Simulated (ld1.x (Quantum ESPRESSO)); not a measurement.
# Pseudopotential generation, with input and output: Ce

System: cerium (Ce, Z = 58), core [Kr] 4d10 4f1, reference valence 5s2 5p6 5d1 6s0 6p0 (an ion of charge +2), valence charge 11.
Method: PAW potential, PBEsol, non-relativistic, made with ld1.x (Quantum ESPRESSO) 7.5.

**Input file**
```
 &input
   title='Ce', zed=58., rel=0, dft='PBESOL', iswitch=3,
   config='[Xe] 4f1 5d1 6s0 6p0',
   nld=3, rlderiv=4.05, eminld=-6.0, emaxld=5.0, deld=0.02
 /
 &inputp
   pseudotype=3, lpaw=.true., tm=.true., lloc=-1, rcloc=2.35,
   nlcc=.true., new_core_ps=.true., rcore=1.75,
   which_augfun='PSQ', rmatch_augfun=1.65,
   file_pseudopw='Ce.UPF', file_wfcaegen='ae.wfc', file_wfcncgen='nc.wfc', file_beta='beta', file_chi='chi', file_wfcusgen='us.wfc'
 /
6
5S  1  0   2.00   0.00  2.05  2.30  0.0
6S  2  0   0.00   0.00  2.05  2.30  0.0
5P  2  1   6.00   0.00  2.25  3.05  0.0
6P  3  1   0.00   0.00  2.25  3.05  0.0
5D  3  2   1.00   0.00  3.00  3.75  0.0
5D  3  2   0.00   2.05  3.00  3.75  0.0
 &test
   configts(1)='5s2 5p6 5d1 6s0 6p0'
 /
```

Command:
```bash
ld1.x < Ce.in > Ce.out
```

**Output**
```
     Program LD1 v.7.5
     --------------------------- All-electron run ----------------------------

     Ce

     atomic number is 58.00
     dft =PBESOL   lsd =0 sic =0 latt =0  beta=0.20 tr2=1.0E-14
     Exchange-correlation= PBESOL
                           (   1   4  10   8   0   0   0)
     mesh =1255 r(mesh) = 100.94310 a.u. xmin = -7.00 dx = 0.01250
     1 Ry =  13.60569312 eV

     n l     nl                  e(Ry)          e(Ha)          e(eV)
     1 0     1S 1( 2.00)     -2814.7275     -1407.3638    -38296.3188
     2 0     2S 1( 2.00)      -438.4637      -219.2319     -5965.6029
     2 1     2P 1( 6.00)      -414.8058      -207.4029     -5643.7201
     3 0     3S 1( 2.00)       -95.0386       -47.5193     -1293.0667
     3 1     3P 1( 6.00)       -84.8061       -42.4030     -1153.8454
     4 0     4S 1( 2.00)       -19.8150        -9.9075      -269.5971
     4 1     4P 1( 6.00)       -15.9976        -7.9988      -217.6588
     3 2     3D 1(10.00)       -65.7326       -32.8663      -894.3382
     5 0     5S 1( 2.00)        -3.6457        -1.8228       -49.6022
     5 1     5P 1( 6.00)        -2.6027        -1.3013       -35.4114
     4 2     4D 1(10.00)        -9.3007        -4.6504      -126.5430
     4 3     4F 1( 1.00)        -1.5756        -0.7878       -21.4373
     5 2     5D 1( 1.00)        -1.1233        -0.5617       -15.2837
     6 0     6S 1( 0.00)        -0.9527        -0.4764       -12.9626
     6 1     6P 1( 0.00)        -0.7191        -0.3595        -9.7833

     final scf error:  7.2E-15 reached in  30 iterations

     Etot =  -17131.111079 Ry,   -8565.555539 Ha, -233080.640192 eV

     Ekin =   17124.953882 Ry,    8562.476941 Ha,  232996.867261 eV
     Encl =  -40509.525189 Ry,  -20254.762595 Ha, -551160.168281 eV
     Eh   =    6651.174040 Ry,    3325.587020 Ha,   90493.832893 eV
     Exc  =    -397.713811 Ry,    -198.856906 Ha,   -5411.172066 eV

     normalization and overlap integrals

     s(1S/1S) =  1.000000  <r> =   0.0262  <r2> =    0.0009  r(max) =   0.0175
     s(2S/2S) =  1.000000  <r> =   0.1121  <r2> =    0.0148  r(max) =   0.0956
     s(2P/2P) =  1.000000  <r> =   0.0953  <r2> =    0.0110  r(max) =   0.0744
     s(3S/3S) =  1.000000  <r> =   0.2936  <r2> =    0.0983  r(max) =   0.2697
     s(3P/3P) =  1.000000  <r> =   0.2835  <r2> =    0.0929  r(max) =   0.2565
     s(4S/4S) =  1.000000  <r> =   0.6680  <r2> =    0.5030  r(max) =   0.6232
     s(4P/4P) =  1.000000  <r> =   0.6882  <r2> =    0.5380  r(max) =   0.6310
     s(3D/3D) =  1.000000  <r> =   0.2543  <r2> =    0.0761  r(max) =   0.2074
     s(5S/5S) =  1.000000  <r> =   1.5849  <r2> =    2.8171  r(max) =   1.4399
     s(5P/5P) =  1.000000  <r> =   1.7695  <r2> =    3.5341  r(max) =   1.5715
     s(4D/4D) =  1.000000  <r> =   0.7413  <r2> =    0.6366  r(max) =   0.6551
     s(4F/4F) =  1.000000  <r> =   1.0212  <r2> =    1.3396  r(max) =   0.6887
     s(5D/5D) =  1.000000  <r> =   2.4762  <r2> =    7.0764  r(max) =   2.0433
     s(6S/6S) =  1.000000  <r> =   3.8281  <r2> =   16.3424  r(max) =   3.4975
     s(6P/6P) =  1.000000  <r> =   4.4905  <r2> =   22.5018  r(max) =   4.1147

     ------------------------ End of All-electron run ------------------------

     --------------------- Generating PAW atomic setup --------------------

      Generating local potential from pseudized AE potential:
      Matching radius rcloc =   2.3500

      Local pseudo, rcloc= 2.374 Estimated cut-off energy=     4.19 Ry

      Computing core charge for nlcc:

       r > 1.76 : true rho core
      Core charge pseudized with two Bessel functions
      Integrated core pseudo-charge :   3.41
      Wfc-us  5S rcutus= 2.315  Estimated cut-off energy=    10.08 Ry
      Wfc-us  6S rcutus= 2.315  Estimated cut-off energy=    19.90 Ry
      Wfc-us  5P rcutus= 3.048  Estimated cut-off energy=     9.43 Ry
      Wfc-us  6P rcutus= 3.048  Estimated cut-off energy=    17.74 Ry
      Wfc-us  5D rcutus= 3.723  Estimated cut-off energy=     8.66 Ry
      Wfc-us  5D rcutus= 3.723  Estimated cut-off energy=    11.01 Ry

     Required augmentation: PSQ   radius:    1.650000

     Q pseudized with Bessel functions
     Expected ecutrho=     140.4504 due to l1=  2   l2=  2

 %%%%%%%%%%%%%%%%%%%%%%%%%%%%%%%%%%%%%%%%%%%%%%%%%%%%%%%%%%%%%%%%%%%%%%%%%%%%%%
     Error in routine new_paw_hamiltonian (1):
     negative rho
 %%%%%%%%%%%%%%%%%%%%%%%%%%%%%%%%%%%%%%%%%%%%%%%%%%%%%%%%%%%%%%%%%%%%%%%%%%%%%%

     stopping ...
```

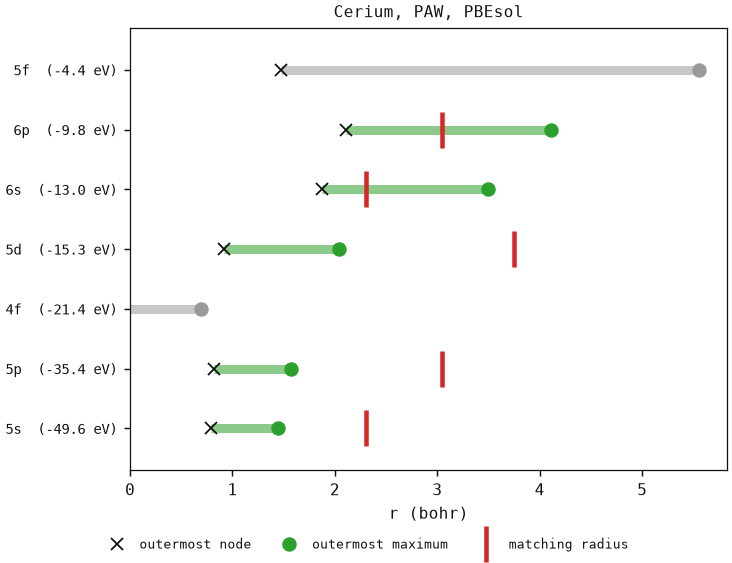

Outer shells of the all-electron reference atom: each bar runs from the outermost node (or the nucleus) to the outermost maximum of u(r); the tick is the radius chosen for the pseudo-wave. Shells without a tick have no pseudo-wave of their own. Levels, nodes and maxima are from ld1.x, non-relativistic.

- Radii against the shells: 5s: 2.30 bohr, outside the maximum; 5p: 3.05 bohr, outside the maximum; 5d: 3.75 bohr, outside the maximum; 6s: 2.30 bohr, between node and maximum; 6p: 3.05 bohr, between node and maximum.

**What the run reported**

```
 quantity                      value
  outcome        ended with an error
 hardware  1 CPU thread, shared host
wall time                     0.69 s
```

**What went wrong**

The generator stopped with the message “new_paw_hamiltonian: negative rho”. In words: the spherical valence density built from the smooth waves and the augmentation charge turned negative at some radius. The open f shell is frozen into the core, so the potential fits one valence alone and carries no f magnetism.
